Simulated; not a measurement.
System: C2H8N2O2W (W(NH)2(OMe)2).

The calculation's input:

```
crystal:
  periodic: [false, false, false]
  atoms:
    - {symbol: W, position_ang: [0.145325, 0.091744, 0.161134]}
    - {symbol: N, position_ang: [-0.044736, 0.671746, 1.823944]}
    - {symbol: H, position_ang: [0.225704, 1.074779, 2.723271]}
    - {symbol: N, position_ang: [1.842100, 0.269098, -0.318037]}
    - {symbol: H, position_ang: [2.827688, 0.513205, -0.198865]}
    - {symbol: O, position_ang: [-0.934141, 1.142012, -1.002874]}
    - {symbol: C, position_ang: [-1.008257, 2.456702, -1.492743]}
    - {symbol: H, position_ang: [-0.051370, 2.765557, -1.971734]}
    - {symbol: H, position_ang: [-1.243357, 3.177729, -0.677321]}
    - {symbol: H, position_ang: [-1.816006, 2.516189, -2.253756]}
    - {symbol: O, position_ang: [-0.339049, -1.747554, 0.084220]}
    - {symbol: C, position_ang: [0.027667, -2.973563, 0.663839]}
    - {symbol: H, position_ang: [1.086795, -3.228646, 0.432724]}
    - {symbol: H, position_ang: [-0.621779, -3.777901, 0.255827]}
    - {symbol: H, position_ang: [-0.096592, -2.951097, 1.770361]}
basis:
  gaussian: {orbitals: def2-TZVP, initial_orbitals: start.molden}
hamiltonian: {xc: pbe0, dispersion: d4}
scf: {omitted_lower_state_checks: [starts]}
output: {orbitals: {seedname: orbitals}}
```

Run with:

```sh
dft run in.yaml --threads 4 --pin off --events-out ev --progress --plain --max-ram 8704MiB
```

Geometry: PBE-D4/def2-SVP; core potentials replace the inner electrons of W.

Level of theory: RKS PBE0-D4/def2-TZVP.

Q: What can the converged electron density and electron localisation function tell about the bonding?

A: C–O (1.40 Å): ρ is about 2 e/Å³ halfway, with its minimum of 1.7 e/Å³ about 0.5 Å from C; the ELF peaks at about 0.90 between the atoms; a shared but strongly polarised pair.
W–O (1.90 Å): the density is about 1 e/Å³ at the midpoint; the ELF peaks at about 0.80 in the valence shell of O, 0.5 Å from its nucleus, and drops to about 0.25 between the two atoms.
C–H (1.11 Å): ρ is about 2 e/Å³ halfway; the ELF climbs to about 1 towards the hydrogen, as it does in any bond to H: a covalent bond by its length.

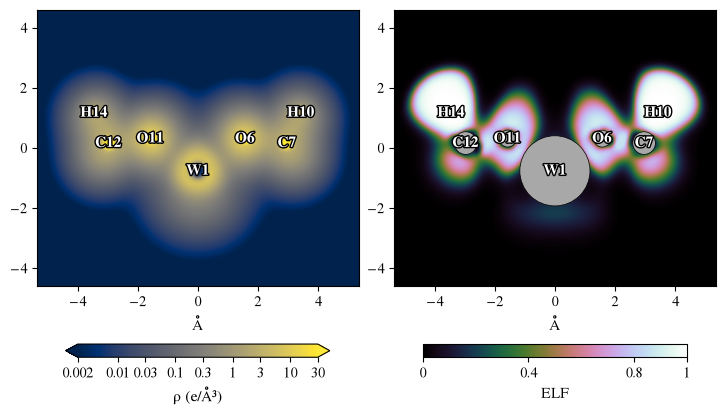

Computed electron density and electron localisation function on the plane of atoms O11, C12 and H14, in this order. Grey discs cover the atomic cores in the ELF map. 

Cost: the PBE0-D4/def2-TZVP single point behind this (15 atoms in its input) took 5.5 s on 4 threads of Arm Neoverse V2. The host was shared, so the time is rough. The program was a development build.
